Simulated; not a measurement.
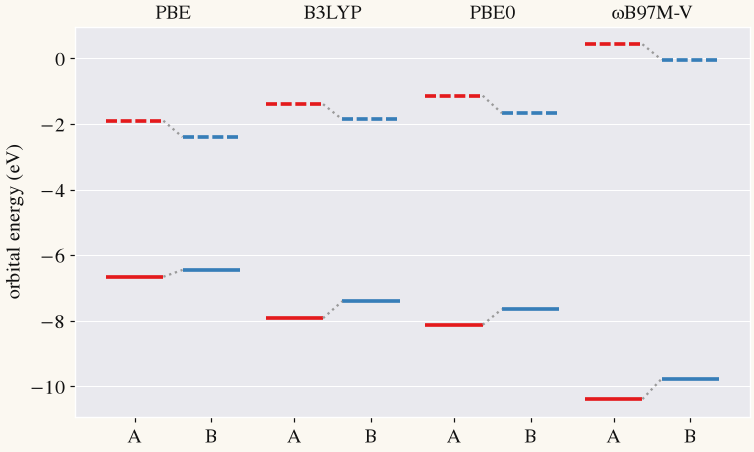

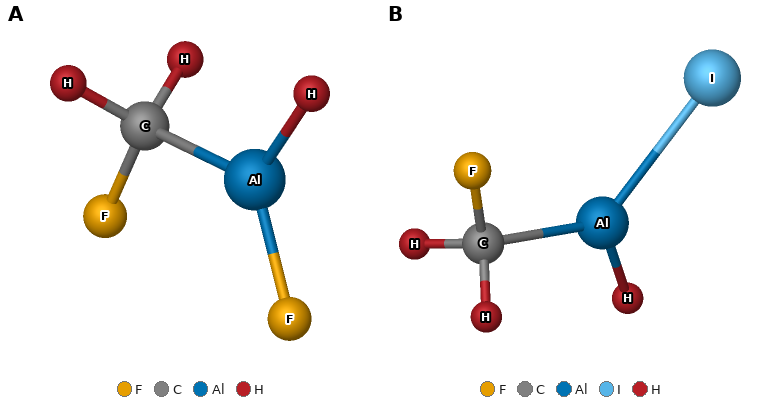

One change: A, CH₃AlF₂ (SMILES F[CH2][AlH][F]), becomes B, CH₃AlFI (SMILES F[CH2][AlH][I]). F on Al is replaced by I. HOMO (solid) and LUMO (dashed) computed in def2-TZVPP at PBE0-D4/def2-TZVP geometries, both minima by their frequencies, gas phase. Empty levels above zero depend strongly on the basis.

**What does the change do to HOMO and LUMO?**

PBE: the HOMO rises by 0.21 eV, the LUMO falls by 0.50 eV, and the separation goes from 4.76 to 4.05 eV. B3LYP: the HOMO rises by 0.52 eV, the LUMO falls by 0.46 eV, and the separation goes from 6.53 to 5.55 eV. PBE0: the HOMO rises by 0.48 eV, the LUMO falls by 0.53 eV, and the separation goes from 6.98 to 5.97 eV. ωB97M-V: the HOMO rises by 0.62 eV, the LUMO falls by 0.47 eV, and the separation goes from 10.82 to 9.73 eV.

**Do the functionals agree on the effect?**

They agree on the direction for both levels; the HOMO shift lies between 0.21 and 0.62 eV and the LUMO shift between −0.53 and −0.46 eV, while the separations themselves differ by up to 6.1 eV between functionals.

Caveats: core potentials past krypton; spin-orbit coupling is left out, and with I it can shift these values; one conformer of each flexible molecule.
